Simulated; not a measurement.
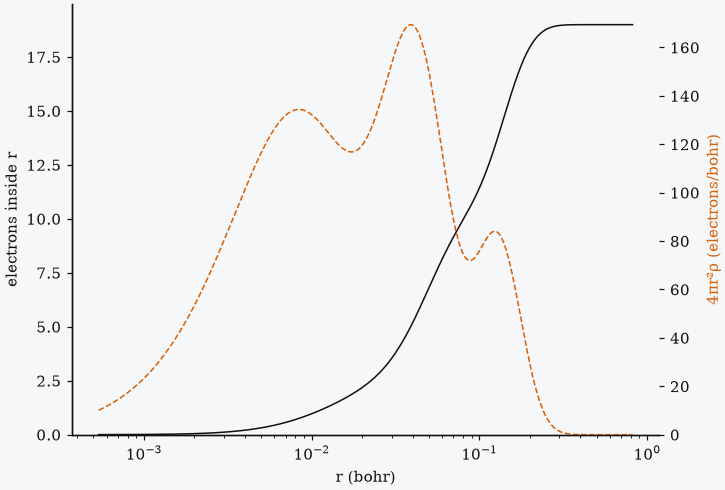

System: the neptunium ion Np⁷⁴⁺, configuration [Ar] 3d1 (high spin). All numbers are computed, not measured: scalar-relativistic Kohn-Sham, r2SCAN, spin-polarised, spherical densities, finite nucleus (the in-house radial solver).

```
Z 93
configuration [Ar] 3d1 4s0 4p0 4d0
relativity scalar-relativistic
functional r2scan,r2scan
spin polarised
nucleus finite rms 5.7436 fm
c 137.035999084
```

The plot shows the number of electrons inside radius r (solid) and the radial density 4πr²ρ (dashed).

> Read the plot.

The count levels off at 19 electrons. Half of them lie within 0.0741 bohr, 90 % within 0.177 bohr and 99 % within 0.255 bohr. The radial density has minima at 0.0172 and 0.0879 bohr, where the count stands at 1.9 and 10.5; these part the shells that the density resolves.

The run behind this took 0.17 s of wall time on one thread (processor not recorded).
